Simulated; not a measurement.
**GeH$_{4}$O: molecular dynamics (part 1 of 4)**

The run: molecular dynamics of GeH$_{4}$O. Method and program: RKS PBE0/def2-SVP.

It belongs to a series of runs on one base structure; here: dynamics from the highest image of the converged band.

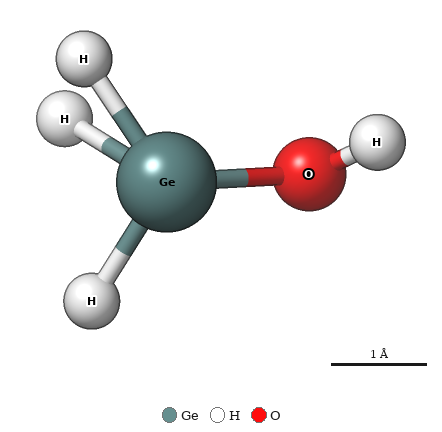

*The starting structure (ball-and-stick view, seen at a tilt). Sticks mark near contacts.*

## Results in brief

```json
{"quantity": "outcome", "value": "finished"}
{"quantity": "mean temperature over the second half", "value": "2061 K"}
{"quantity": "trajectory", "value": "200 steps, 100 fs"}
{"quantity": "ensemble", "value": "nve"}
{"quantity": "temperature in the input", "value": "300.0 K"}
{"quantity": "time step", "value": "0.5 fs"}
{"quantity": "potential energy (last step)", "value": "−58610.7960 eV"}
{"quantity": "mean-field energy (last step)", "value": "−58610.7960 eV"}
{"quantity": "largest force (length of the vector) (last step)", "value": "1.181 eV/Å"}
{"quantity": "hardware", "value": "1 thread of Arm Neoverse V1, 24 GiB of memory available, shared host"}
{"quantity": "wall time", "value": "5.4 min"}
{"quantity": "peak memory", "value": "0.12 GiB"}
```

## Remarks

So short a trajectory is not equilibrated.

## Input
```yaml
crystal:
  periodic: [false, false, false]
  atoms:
    - { symbol: Ge, position_ang: [-0.318204, 0.057408, 0.443625] }
    - { symbol: H, position_ang: [0.939768, -0.014724, 1.366941] }
    - { symbol: H, position_ang: [1.392294, 0.122352, 0.148449] }
    - { symbol: H, position_ang: [-0.245678, 1.220331, -0.555761] }
    - { symbol: O, position_ang: [-0.647229, -1.459098, -0.454991] }
    - { symbol: H, position_ang: [-1.237052, -2.015769, 0.064238] }
basis:
  gaussian: { orbitals: def2-SVP }
hamiltonian:
  xc: pbe0
md:
  timestep: 0.5
  n_steps: 200
  ensemble: nve
  temperature: 300.0
  initial_velocities: maxwell_boltzmann
  seed: 4213
```

Launched with:
```bash
dft run input.yaml --threads 1 --pin off --max-ram 2048MiB --backend cpu --events-out ev --progress --plain --runs-dir out
```

## What the program printed
```
Engine: dft, aarch64-unknown-linux-gnu
Functional definition: PBE0
  parameter a = 0.25
  parameter kappa = 0.804
  parameter beta = 0.06672455060314922
  exchange = (1 - a)*pbe_x(kappa = kappa, mu = beta*pi^2/3) + a*exact_x
  correlation = pbe_c(beta = beta)
703 factors; integrals over basis functions are off by at most 2.4e-4 eV
mean field evaluation 1: about -58605.9852 eV, gradient 4.7e1 eV
mean field evaluation 2: about -58591.9141 eV, gradient 9.5e1 eV
mean field evaluation 4: about -58609.8225 eV, gradient 4.3e0 eV
mean field evaluation 8: about -58609.8942 eV, gradient 4.2e-2 eV
mean field -58609.89416428 eV, -2153.8738833243 hartree, gradient 1.9e-5 eV, S^2 0.000000; 0 other end points of the search recorded, 0 dependent functions left out
the calculation of the forces begins
reference -58609.89418566 eV, -2153.8738841097 hartree; 22, 22 occupied and 44, 44 virtual orbitals, 703 factors
md step     0: t =     0.00 fs  T =   300.0 K  F+E_penalty+E_count = -58609.89416428 eV  E_kin = 0.155112 eV  conserved = -58609.73905228 eV  (25 SCF iters)
these checks for a lower state are left out or cut short: starts, cluster_reference, orbital_swaps, neighbouring_geometries, increment
703 factors; integrals over basis functions are off by at most 2.4e-4 eV
mean field evaluation 16: about -58609.8813 eV, gradient 7.0e-1 eV
mean field -58609.89220657 eV, -2153.8738113797 hartree, gradient 5.8e-5 eV, S^2 0.000000; 0 other end points of the search recorded, 0 dependent functions left out
the calculation of the forces begins
reference -58609.89222793 eV, -2153.8738121645 hartree; 22, 22 occupied and 44, 44 virtual orbitals, 703 factors
md step     1: t =     0.50 fs  T =   296.2 K  F+E_penalty+E_count = -58609.89220657 eV  E_kin = 0.153166 eV  conserved = -58609.73904036 eV  (26 SCF iters)
[... from here on the SCF iterations and repeated set-up lines of each step are left out, up to the last step ...]
md step     2: t =     1.00 fs  T =   285.4 K  F+E_penalty+E_count = -58609.88654884 eV  E_kin = 0.147547 eV  conserved = -58609.73900137 eV  (25 SCF iters)
md step     3: t =     1.50 fs  T =   268.6 K  F+E_penalty+E_count = -58609.87781926 eV  E_kin = 0.138877 eV  conserved = -58609.73894211 eV  (26 SCF iters)
md step     4: t =     2.00 fs  T =   247.7 K  F+E_penalty+E_count = -58609.86696433 eV  E_kin = 0.128092 eV  conserved = -58609.73887245 eV  (26 SCF iters)
md step     5: t =     2.50 fs  T =   224.9 K  F+E_penalty+E_count = -58609.85509697 eV  E_kin = 0.116293 eV  conserved = -58609.73880354 eV  (27 SCF iters)
md step     6: t =     3.00 fs  T =   202.3 K  F+E_penalty+E_count = -58609.84333134 eV  E_kin = 0.104589 eV  conserved = -58609.73874262 eV  (27 SCF iters)
md step     7: t =     3.50 fs  T =   181.7 K  F+E_penalty+E_count = -58609.83264365 eV  E_kin = 0.093946 eV  conserved = -58609.73869738 eV  (27 SCF iters)
md step     8: t =     4.00 fs  T =   164.6 K  F+E_penalty+E_count = -58609.82376097 eV  E_kin = 0.085089 eV  conserved = -58609.73867148 eV  (24 SCF iters)
md step     9: t =     4.50 fs  T =   151.7 K  F+E_penalty+E_count = -58609.81710289 eV  E_kin = 0.078437 eV  conserved = -58609.73866552 eV  (25 SCF iters)
md step    10: t =     5.00 fs  T =   143.3 K  F+E_penalty+E_count = -58609.81277072 eV  E_kin = 0.074093 eV  conserved = -58609.73867747 eV  (25 SCF iters)
md step    11: t =     5.50 fs  T =   139.0 K  F+E_penalty+E_count = -58609.81057927 eV  E_kin = 0.071876 eV  conserved = -58609.73870323 eV  (24 SCF iters)
md step    12: t =     6.00 fs  T =   138.1 K  F+E_penalty+E_count = -58609.81012207 eV  E_kin = 0.071385 eV  conserved = -58609.73873705 eV  (26 SCF iters)
md step    13: t =     6.50 fs  T =   139.4 K  F+E_penalty+E_count = -58609.81086123 eV  E_kin = 0.072089 eV  conserved = -58609.73877268 eV  (26 SCF iters)
md step    14: t =     7.00 fs  T =   142.0 K  F+E_penalty+E_count = -58609.81223175 eV  E_kin = 0.073429 eV  conserved = -58609.73880305 eV  (25 SCF iters)
md step    15: t =     7.50 fs  T =   144.9 K  F+E_penalty+E_count = -58609.81375413 eV  E_kin = 0.074934 eV  conserved = -58609.73882012 eV  (26 SCF iters)
md step    16: t =     8.00 fs  T =   147.6 K  F+E_penalty+E_count = -58609.81515280 eV  E_kin = 0.076333 eV  conserved = -58609.73881952 eV  (26 SCF iters)
md step    17: t =     8.50 fs  T =   150.2 K  F+E_penalty+E_count = -58609.81645427 eV  E_kin = 0.077659 eV  conserved = -58609.73879512 eV  (25 SCF iters)
md step    18: t =     9.00 fs  T =   153.4 K  F+E_penalty+E_count = -58609.81807168 eV  E_kin = 0.079327 eV  conserved = -58609.73874448 eV  (26 SCF iters)
md step    19: t =     9.50 fs  T =   158.9 K  F+E_penalty+E_count = -58609.82084213 eV  E_kin = 0.082173 eV  conserved = -58609.73866928 eV  (26 SCF iters)
md step    20: t =    10.00 fs  T =   169.1 K  F+E_penalty+E_count = -58609.82600329 eV  E_kin = 0.087428 eV  conserved = -58609.73857539 eV  (26 SCF iters)
md step    21: t =    10.50 fs  T =   186.9 K  F+E_penalty+E_count = -58609.83509811 eV  E_kin = 0.096623 eV  conserved = -58609.73847495 eV  (25 SCF iters)
md step    22: t =    11.00 fs  T =   215.5 K  F+E_penalty+E_count = -58609.84979717 eV  E_kin = 0.111413 eV  conserved = -58609.73838463 eV  (25 SCF iters)
md step    23: t =    11.50 fs  T =   257.9 K  F+E_penalty+E_count = -58609.87165074 eV  E_kin = 0.133325 eV  conserved = -58609.73832563 eV  (25 SCF iters)
md step    24: t =    12.00 fs  T =   316.1 K  F+E_penalty+E_count = -58609.90178269 eV  E_kin = 0.163461 eV  conserved = -58609.73832216 eV  (24 SCF iters)
md step    25: t =    12.50 fs  T =   391.0 K  F+E_penalty+E_count = -58609.94055088 eV  E_kin = 0.202152 eV  conserved = -58609.73839910 eV  (25 SCF iters)
md step    26: t =    13.00 fs  T =   480.9 K  F+E_penalty+E_count = -58609.98721293 eV  E_kin = 0.248636 eV  conserved = -58609.73857663 eV  (25 SCF iters)
md step    27: t =    13.50 fs  T =   581.8 K  F+E_penalty+E_count = -58610.03968561 eV  E_kin = 0.300830 eV  conserved = -58609.73885587 eV  (24 SCF iters)
md step    28: t =    14.00 fs  T =   687.4 K  F+E_penalty+E_count = -58610.09460408 eV  E_kin = 0.355411 eV  conserved = -58609.73919344 eV  (24 SCF iters)
md step    29: t =    14.50 fs  T =   790.2 K  F+E_penalty+E_count = -58610.14804628 eV  E_kin = 0.408575 eV  conserved = -58609.73947082 eV  (24 SCF iters)
md step    30: t =    15.00 fs  T =   885.4 K  F+E_penalty+E_count = -58610.19729780 eV  E_kin = 0.457796 eV  conserved = -58609.73950142 eV  (24 SCF iters)
md step    31: t =    15.50 fs  T =   975.2 K  F+E_penalty+E_count = -58610.24338123 eV  E_kin = 0.504222 eV  conserved = -58609.73915899 eV  (24 SCF iters)
md step    32: t =    16.00 fs  T =  1071.2 K  F+E_penalty+E_count = -58610.29243445 eV  E_kin = 0.553833 eV  conserved = -58609.73860194 eV  (24 SCF iters)
md step    33: t =    16.50 fs  T =  1188.8 K  F+E_penalty+E_count = -58610.35295670 eV  E_kin = 0.614641 eV  conserved = -58609.73831526 eV  (24 SCF iters)
md step    34: t =    17.00 fs  T =  1334.8 K  F+E_penalty+E_count = -58610.42881680 eV  E_kin = 0.690130 eV  conserved = -58609.73868694 eV  (24 SCF iters)
md step    35: t =    17.50 fs  T =  1497.9 K  F+E_penalty+E_count = -58610.51402624 eV  E_kin = 0.774495 eV  conserved = -58609.73953167 eV  (25 SCF iters)
md step    36: t =    18.00 fs  T =  1654.2 K  F+E_penalty+E_count = -58610.59555895 eV  E_kin = 0.855293 eV  conserved = -58609.74026605 eV  (25 SCF iters)
md step    37: t =    18.50 fs  T =  1781.9 K  F+E_penalty+E_count = -58610.66180727 eV  E_kin = 0.921320 eV  conserved = -58609.74048719 eV  (25 SCF iters)
md step    38: t =    19.00 fs  T =  1873.2 K  F+E_penalty+E_count = -58610.70873125 eV  E_kin = 0.968526 eV  conserved = -58609.74020569 eV  (25 SCF iters)
md step    39: t =    19.50 fs  T =  1934.9 K  F+E_penalty+E_count = -58610.74008759 eV  E_kin = 1.000425 eV  conserved = -58609.73966261 eV  (25 SCF iters)
md step    40: t =    20.00 fs  T =  1982.2 K  F+E_penalty+E_count = -58610.76397856 eV  E_kin = 1.024870 eV  conserved = -58609.73910813 eV  (24 SCF iters)
md step    41: t =    20.50 fs  T =  2031.2 K  F+E_penalty+E_count = -58610.78895491 eV  E_kin = 1.050236 eV  conserved = -58609.73871889 eV  (26 SCF iters)
md step    42: t =    21.00 fs  T =  2093.7 K  F+E_penalty+E_count = -58610.82111597 eV  E_kin = 1.082511 eV  conserved = -58609.73860459 eV  (24 SCF iters)
md step    43: t =    21.50 fs  T =  2172.8 K  F+E_penalty+E_count = -58610.86224287 eV  E_kin = 1.123405 eV  conserved = -58609.73883746 eV  (24 SCF iters)
md step    44: t =    22.00 fs  T =  2261.5 K  F+E_penalty+E_count = -58610.90869670 eV  E_kin = 1.169264 eV  conserved = -58609.73943268 eV  (24 SCF iters)
md step    45: t =    22.50 fs  T =  2342.4 K  F+E_penalty+E_count = -58610.95139807 eV  E_kin = 1.211128 eV  conserved = -58609.74026967 eV  (24 SCF iters)
md step    46: t =    23.00 fs  T =  2392.7 K  F+E_penalty+E_count = -58610.97808503 eV  E_kin = 1.237110 eV  conserved = -58609.74097478 eV  (24 SCF iters)
md step    47: t =    23.50 fs  T =  2395.3 K  F+E_penalty+E_count = -58610.97938066 eV  E_kin = 1.238447 eV  conserved = -58609.74093372 eV  (24 SCF iters)
md step    48: t =    24.00 fs  T =  2355.8 K  F+E_penalty+E_count = -58610.95779689 eV  E_kin = 1.218025 eV  conserved = -58609.73977183 eV  (24 SCF iters)
md step    49: t =    24.50 fs  T =  2309.1 K  F+E_penalty+E_count = -58610.93208562 eV  E_kin = 1.193899 eV  conserved = -58609.73818694 eV  (24 SCF iters)
md step    50: t =    25.00 fs  T =  2298.1 K  F+E_penalty+E_count = -58610.92593425 eV  E_kin = 1.188192 eV  conserved = -58609.73774229 eV  (25 SCF iters)
md step    51: t =    25.50 fs  T =  2334.2 K  F+E_penalty+E_count = -58610.94580684 eV  E_kin = 1.206869 eV  conserved = -58609.73893776 eV  (25 SCF iters)
md step    52: t =    26.00 fs  T =  2386.1 K  F+E_penalty+E_count = -58610.97416066 eV  E_kin = 1.233697 eV  conserved = -58609.74046414 eV  (25 SCF iters)
md step    53: t =    26.50 fs  T =  2411.1 K  F+E_penalty+E_count = -58610.98764677 eV  E_kin = 1.246630 eV  conserved = -58609.74101684 eV  (25 SCF iters)
md step    54: t =    27.00 fs  T =  2390.5 K  F+E_penalty+E_count = -58610.97647612 eV  E_kin = 1.235961 eV  conserved = -58609.74051495 eV  (25 SCF iters)
md step    55: t =    27.50 fs  T =  2335.2 K  F+E_penalty+E_count = -58610.94697753 eV  E_kin = 1.207414 eV  conserved = -58609.73956370 eV  (25 SCF iters)
md step    56: t =    28.00 fs  T =  2271.6 K  F+E_penalty+E_count = -58610.91320391 eV  E_kin = 1.174495 eV  conserved = -58609.73870882 eV  (25 SCF iters)
md step    57: t =    28.50 fs  T =  2224.5 K  F+E_penalty+E_count = -58610.88838189 eV  E_kin = 1.150150 eV  conserved = -58609.73823141 eV  (25 SCF iters)
md step    58: t =    29.00 fs  T =  2208.4 K  F+E_penalty+E_count = -58610.88006104 eV  E_kin = 1.141829 eV  conserved = -58609.73823184 eV  (24 SCF iters)
md step    59: t =    29.50 fs  T =  2223.2 K  F+E_penalty+E_count = -58610.88821151 eV  E_kin = 1.149490 eV  conserved = -58609.73872181 eV  (24 SCF iters)
md step    60: t =    30.00 fs  T =  2254.0 K  F+E_penalty+E_count = -58610.90505109 eV  E_kin = 1.165432 eV  conserved = -58609.73961872 eV  (24 SCF iters)
md step    61: t =    30.50 fs  T =  2274.6 K  F+E_penalty+E_count = -58610.91669602 eV  E_kin = 1.176057 eV  conserved = -58609.74063905 eV  (24 SCF iters)
md step    62: t =    31.00 fs  T =  2256.9 K  F+E_penalty+E_count = -58610.90810424 eV  E_kin = 1.166913 eV  conserved = -58609.74119126 eV  (24 SCF iters)
md step    63: t =    31.50 fs  T =  2188.9 K  F+E_penalty+E_count = -58610.87235363 eV  E_kin = 1.131763 eV  conserved = -58609.74059051 eV  (24 SCF iters)
md step    64: t =    32.00 fs  T =  2091.2 K  F+E_penalty+E_count = -58610.82013175 eV  E_kin = 1.081224 eV  conserved = -58609.73890758 eV  (25 SCF iters)
md step    65: t =    32.50 fs  T =  2010.5 K  F+E_penalty+E_count = -58610.77710798 eV  E_kin = 1.039499 eV  conserved = -58609.73760877 eV  (25 SCF iters)
md step    66: t =    33.00 fs  T =  1980.7 K  F+E_penalty+E_count = -58610.76224072 eV  E_kin = 1.024107 eV  conserved = -58609.73813377 eV  (24 SCF iters)
md step    67: t =    33.50 fs  T =  1988.4 K  F+E_penalty+E_count = -58610.76792140 eV  E_kin = 1.028095 eV  conserved = -58609.73982657 eV  (24 SCF iters)
md step    68: t =    34.00 fs  T =  1988.3 K  F+E_penalty+E_count = -58610.76896970 eV  E_kin = 1.028054 eV  conserved = -58609.74091536 eV  (24 SCF iters)
md step    69: t =    34.50 fs  T =  1947.8 K  F+E_penalty+E_count = -58610.74782690 eV  E_kin = 1.007116 eV  conserved = -58609.74071074 eV  (29 SCF iters)
md step    70: t =    35.00 fs  T =  1868.8 K  F+E_penalty+E_count = -58610.70597496 eV  E_kin = 0.966266 eV  conserved = -58609.73970890 eV  (29 SCF iters)
md step    71: t =    35.50 fs  T =  1777.8 K  F+E_penalty+E_count = -58610.65780760 eV  E_kin = 0.919188 eV  conserved = -58609.73861925 eV  (29 SCF iters)
md step    72: t =    36.00 fs  T =  1706.1 K  F+E_penalty+E_count = -58610.61997869 eV  E_kin = 0.882104 eV  conserved = -58609.73787447 eV  (29 SCF iters)
md step    73: t =    36.50 fs  T =  1676.0 K  F+E_penalty+E_count = -58610.60420660 eV  E_kin = 0.866558 eV  conserved = -58609.73764810 eV  (29 SCF iters)
md step    74: t =    37.00 fs  T =  1694.5 K  F+E_penalty+E_count = -58610.61408710 eV  E_kin = 0.876109 eV  conserved = -58609.73797795 eV  (28 SCF iters)
md step    75: t =    37.50 fs  T =  1751.4 K  F+E_penalty+E_count = -58610.64435640 eV  E_kin = 0.905547 eV  conserved = -58609.73880985 eV  (29 SCF iters)
md step    76: t =    38.00 fs  T =  1822.1 K  F+E_penalty+E_count = -58610.68200687 eV  E_kin = 0.942090 eV  conserved = -58609.73991648 eV  (29 SCF iters)
md step    77: t =    38.50 fs  T =  1875.2 K  F+E_penalty+E_count = -58610.71031339 eV  E_kin = 0.969533 eV  conserved = -58609.74077991 eV  (28 SCF iters)
md step    78: t =    39.00 fs  T =  1888.8 K  F+E_penalty+E_count = -58610.71723221 eV  E_kin = 0.976572 eV  conserved = -58609.74065979 eV  (28 SCF iters)
md step    79: t =    39.50 fs  T =  1870.1 K  F+E_penalty+E_count = -58610.70617942 eV  E_kin = 0.966908 eV  conserved = -58609.73927119 eV  (29 SCF iters)
md step    80: t =    40.00 fs  T =  1858.8 K  F+E_penalty+E_count = -58610.69875805 eV  E_kin = 0.961050 eV  conserved = -58609.73770769 eV  (29 SCF iters)
md step    81: t =    40.50 fs  T =  1895.7 K  F+E_penalty+E_count = -58610.71787247 eV  E_kin = 0.980151 eV  conserved = -58609.73772119 eV  (26 SCF iters)
md step    82: t =    41.00 fs  T =  1980.3 K  F+E_penalty+E_count = -58610.76325300 eV  E_kin = 1.023900 eV  conserved = -58609.73935272 eV  (30 SCF iters)
md step    83: t =    41.50 fs  T =  2069.6 K  F+E_penalty+E_count = -58610.81091303 eV  E_kin = 1.070047 eV  conserved = -58609.74086601 eV  (30 SCF iters)
md step    84: t =    42.00 fs  T =  2120.2 K  F+E_penalty+E_count = -58610.83736019 eV  E_kin = 1.096245 eV  conserved = -58609.74111496 eV  (30 SCF iters)
md step    85: t =    42.50 fs  T =  2121.4 K  F+E_penalty+E_count = -58610.83720258 eV  E_kin = 1.096861 eV  conserved = -58609.74034129 eV  (29 SCF iters)
md step    86: t =    43.00 fs  T =  2092.3 K  F+E_penalty+E_count = -58610.82107250 eV  E_kin = 1.081795 eV  conserved = -58609.73927722 eV  (30 SCF iters)
md step    87: t =    43.50 fs  T =  2062.9 K  F+E_penalty+E_count = -58610.80502508 eV  E_kin = 1.066579 eV  conserved = -58609.73844579 eV  (30 SCF iters)
md step    88: t =    44.00 fs  T =  2057.9 K  F+E_penalty+E_count = -58610.80208224 eV  E_kin = 1.064005 eV  conserved = -58609.73807736 eV  (27 SCF iters)
md step    89: t =    44.50 fs  T =  2088.6 K  F+E_penalty+E_count = -58610.81811027 eV  E_kin = 1.079874 eV  conserved = -58609.73823599 eV  (29 SCF iters)
md step    90: t =    45.00 fs  T =  2150.0 K  F+E_penalty+E_count = -58610.85055777 eV  E_kin = 1.111662 eV  conserved = -58609.73889607 eV  (29 SCF iters)
md step    91: t =    45.50 fs  T =  2222.4 K  F+E_penalty+E_count = -58610.88899449 eV  E_kin = 1.149094 eV  conserved = -58609.73990024 eV  (29 SCF iters)
md step    92: t =    46.00 fs  T =  2276.8 K  F+E_penalty+E_count = -58610.91804301 eV  E_kin = 1.177212 eV  conserved = -58609.74083072 eV  (29 SCF iters)
md step    93: t =    46.50 fs  T =  2288.7 K  F+E_penalty+E_count = -58610.92434587 eV  E_kin = 1.183363 eV  conserved = -58609.74098246 eV  (29 SCF iters)
md step    94: t =    47.00 fs  T =  2257.7 K  F+E_penalty+E_count = -58610.90717290 eV  E_kin = 1.167330 eV  conserved = -58609.73984296 eV  (29 SCF iters)
md step    95: t =    47.50 fs  T =  2217.8 K  F+E_penalty+E_count = -58610.88479828 eV  E_kin = 1.146713 eV  conserved = -58609.73808499 eV  (29 SCF iters)
md step    96: t =    48.00 fs  T =  2216.1 K  F+E_penalty+E_count = -58610.88330074 eV  E_kin = 1.145793 eV  conserved = -58609.73750797 eV  (30 SCF iters)
md step    97: t =    48.50 fs  T =  2267.1 K  F+E_penalty+E_count = -58610.91099361 eV  E_kin = 1.172176 eV  conserved = -58609.73881713 eV  (30 SCF iters)
md step    98: t =    49.00 fs  T =  2336.9 K  F+E_penalty+E_count = -58610.94881263 eV  E_kin = 1.208253 eV  conserved = -58609.74055964 eV  (30 SCF iters)
md step    99: t =    49.50 fs  T =  2377.2 K  F+E_penalty+E_count = -58610.97032653 eV  E_kin = 1.229110 eV  conserved = -58609.74121633 eV  (24 SCF iters)
md step   100: t =    50.00 fs  T =  2366.2 K  F+E_penalty+E_count = -58610.96412697 eV  E_kin = 1.223436 eV  conserved = -58609.74069130 eV  (29 SCF iters)
md step   101: t =    50.50 fs  T =  2315.4 K  F+E_penalty+E_count = -58610.93682243 eV  E_kin = 1.197147 eV  conserved = -58609.73967561 eV  (30 SCF iters)
md step   102: t =    51.00 fs  T =  2252.6 K  F+E_penalty+E_count = -58610.90345996 eV  E_kin = 1.164685 eV  conserved = -58609.73877532 eV  (29 SCF iters)
md step   103: t =    51.50 fs  T =  2204.3 K  F+E_penalty+E_count = -58610.87801248 eV  E_kin = 1.139726 eV  conserved = -58609.73828628 eV  (29 SCF iters)
```
